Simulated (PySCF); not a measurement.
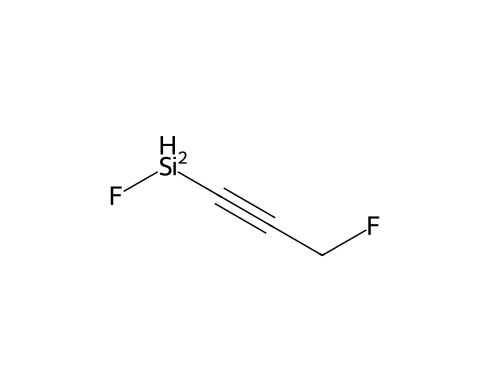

A structural formula.

Write the SMILES.

FCC#C[SiH2]F

Give the formula, hydrogens included.

C3H4F2Si.

More results for the same structure follow; atom numbers are the same in all pictures, views and colours differ. The geometry was computed by an optimisation with PBE0-D3(BJ)/def2-SVP. No frequency run is at hand to confirm it as a minimum.

### Shape

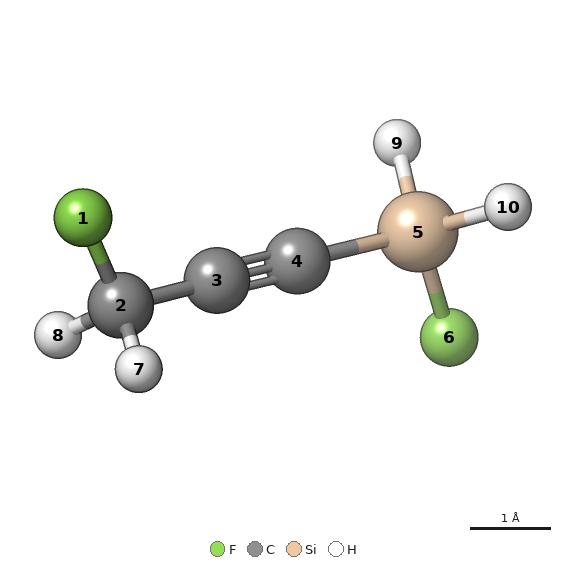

Numbered structure. No frequency run is at hand to confirm it as a minimum.

How are the neighbours of atom 2 arranged?

C2 has 4 neighbours (F1 at 1.37, C3 at 1.46, H7 at 1.10, H8 at 1.10 Å); the arrangement is tetrahedral.

How are the neighbours of atom 3 arranged?

C3 has 2 neighbours (C2 at 1.46, C4 at 1.22 Å); the arrangement is linear.

What is the geometry at C4?

C4 has 2 neighbours (C3 at 1.22, Si5 at 1.83 Å); the arrangement is linear.

How are the neighbours of atom 5 arranged?

Si5 has 4 neighbours (C4 at 1.83, F6 at 1.62, H9 at 1.49, H10 at 1.49 Å); the arrangement is tetrahedral.

### Levels of theory compared

No frequency run is at hand to confirm it as a minimum. Program: PySCF 2.14.0.

Compare dipole (D) at these levels: B97-2/pcSseg-2; BHandHLYP/pcSseg-2; BP86/pcSseg-2; CAM-B3LYP/pcSseg-2; KT3/pcSseg-2; LDA/pcSseg-2; OPBE/pcSseg-2; PBE0/STO-3G; PBE0/pcSseg-2; ωB97X-D/pcSseg-2.

```
             level  dipole (D)
    B97-2/pcSseg-2        0.83
BHandHLYP/pcSseg-2        0.78
     BP86/pcSseg-2        0.86
CAM-B3LYP/pcSseg-2        0.77
      KT3/pcSseg-2        0.81
      LDA/pcSseg-2        0.84
     OPBE/pcSseg-2        0.88
       PBE0/STO-3G        0.31
     PBE0/pcSseg-2        0.84
  ωB97X-D/pcSseg-2        0.84
```

### NMR shielding

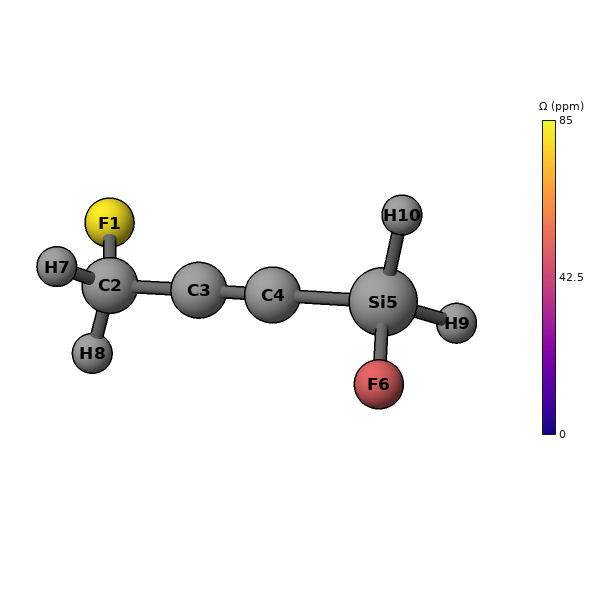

The F atoms are coloured by the span of their shielding tensor. No frequency run is at hand to confirm it as a minimum. Method: GIAO LC-wPBE/pcSseg-2 NMR shielding, non-relativistic, gas phase (PySCF 2.14.0). Principal shieldings σ11 ≤ σ22 ≤ σ33, span Ω = σ33 − σ11, skew κ = 3(σiso − σ22)/Ω.

Which F atom has the most anisotropic shielding?

F1, with a span of 81 ppm.

Give the shielding tensors of the F atoms.

```tsv
atom	σ11	σ22	σ33	σiso	Ω	κ
F1	405.8	409.6	486.7	434.1	80.9	0.91
F6	367.1	386.0	417.8	390.3	50.7	0.26
```

Shieldings and span in ppm.

### Charges

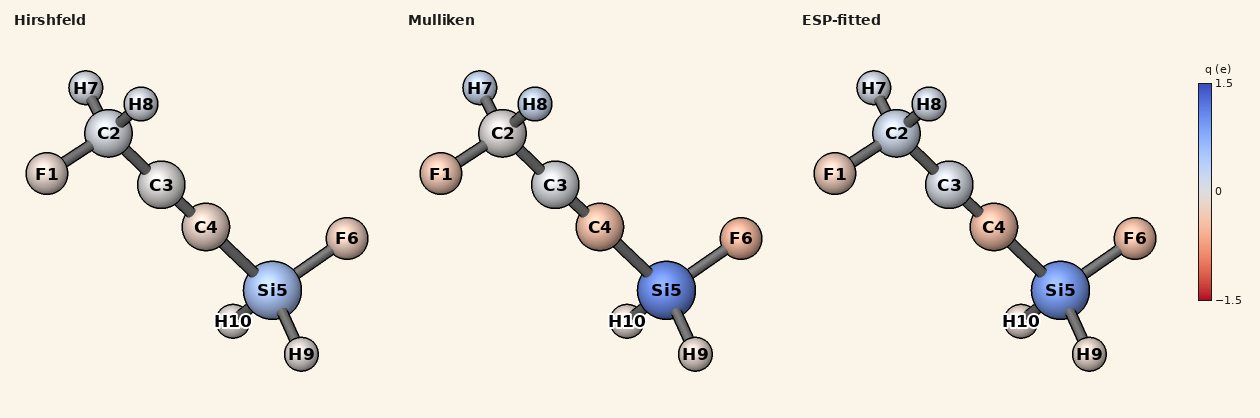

Atomic charges of one calculation by 3 schemes, on one colour scale. No frequency run is at hand to confirm it as a minimum. Computed with PBE0/6-31G (PySCF 2.14.0).

On which atom do the schemes disagree most?

On Si5 (from 0.46 to 1.01 e).

List the charges (e), one line for each set of equivalent atoms. Atoms whose distances differ by more than 0.02 Å in this geometry are listed apart.

```tsv
atom	Hirshfeld	Mulliken	ESP-fitted
F1	−0.12	−0.32	−0.25
C2	0.07	−0.03	0.15
C3	−0.02	0.03	0.07
C4	−0.17	−0.40	−0.40
Si5	0.46	1.01	0.88
F6	−0.23	−0.46	−0.39
H7	0.06	0.21	0.09
H8	0.06	0.21	0.09
H9	−0.06	−0.12	−0.12
H10	−0.06	−0.12	−0.12
```

Mulliken values depend strongly on the basis set and can even reverse the polarity of a bond.

Run times: 13 timed runs behind this (inputs of 10 atoms) took 1.6 to 33 s of wall time each (median 23 s), on one thread of AMD EPYC 9R45. Among them: PBE0/STO-3G NMR shielding, 1.6 s; B97-2/pcSseg-2 NMR shielding, 17 s; LDA/pcSseg-2 NMR shielding, 22 s; BP86/pcSseg-2 NMR shielding, 24 s; CAM-B3LYP/pcSseg-2 NMR shielding, 26 s; PBE0-D3(BJ)/def2-SVP geometry optimisation, 33 s. This isn't a like-for-like benchmark. The hosts were shared with other jobs.
